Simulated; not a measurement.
```sh
dft run in.yaml --threads 2 --pin off --events-out ev --progress --plain --max-ram 4352MiB
```

```yaml
crystal:
  periodic: [false, false, false]
  atoms:
    - {symbol: Si, position_ang: [1.954785, 1.061293, 1.955644]}
    - {symbol: Si, position_ang: [0.431033, -0.074045, 0.895837]}
    - {symbol: Si, position_ang: [-1.043880, -0.665457, -0.900108]}
    - {symbol: H, position_ang: [0.505770, 1.558265, 1.146119]}
    - {symbol: H, position_ang: [1.919591, 0.397620, 0.354948]}
    - {symbol: H, position_ang: [-2.366621, -0.700676, -0.241618]}
    - {symbol: H, position_ang: [-0.529681, -1.988238, -1.313809]}
    - {symbol: H, position_ang: [-0.871005, 0.411239, -1.897022]}
basis:
  gaussian: {orbitals: def2-TZVPP}
total_charge: 1
hamiltonian: {xc: r2scan, dispersion: d4}
```

What structure does this define?

Formula Si3H5(+). Coordination, clear cases only: 1 Si tetrahedral.

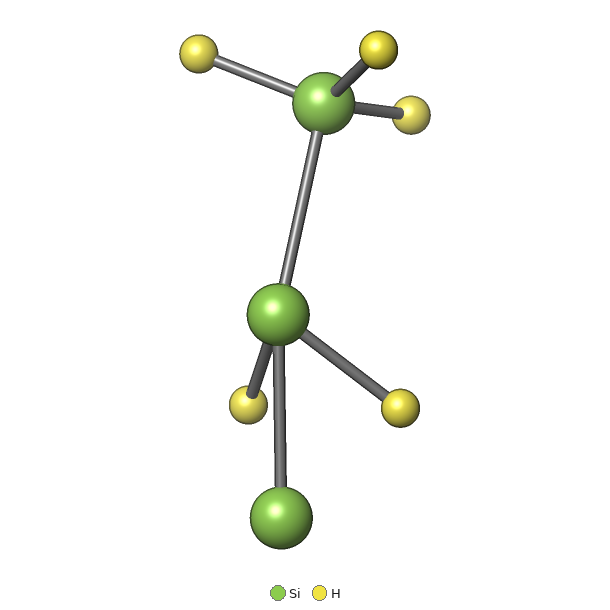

Timing: the r2SCAN-D4/def2-TZVPP run behind this (8 atoms in its input) took 5.5 s (wall time) on 2 threads of Arm Neoverse V1. The host was shared, and the program was a development build.
